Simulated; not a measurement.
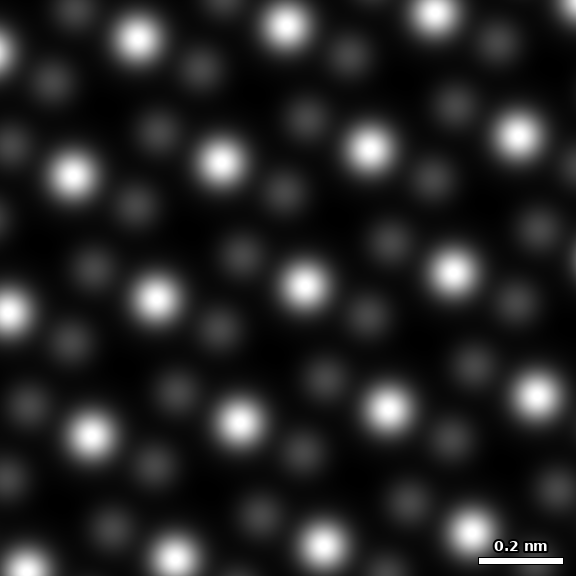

Z-contrast image of PaBr₂ (C2/m, No. 12) along [001]. Simulation: incoherent imaging, intensity Z^1.7 per atom, probe width 0.84 Å, thin sample. The probe carries 25 % of its weight in a tail 2.5 times as wide. The display is stretched by a gamma of 0.8; percentages refer to the linear signal. Atomic positions: the end point of a relaxation at fixed volume with DFT PBE+U, scalar-relativistic, plane waves, PAW; the starting structure was generated, so it need not be a known form of this composition.

**Interpret the image.**

The columns repeat on a centred rectangular net of 3.68 × 6.24 Å (plane group c2mm). The brightest columns hold 1 Pa per repeat; in falling brightness follow 1 Br (about 20 %). Brightness is counted from the darkest point of the image. The closest visible columns (Br and Pa) are 1.70 Å apart in projection. Along the beam the structure repeats every 10.96 Å (by the cell; the image doesn't show it).

Timing: the PBE+U fixed-volume relaxation behind this (3 atoms in its input) took 7.2 min of wall time on 2 threads (processor not recorded). The program was a development build.
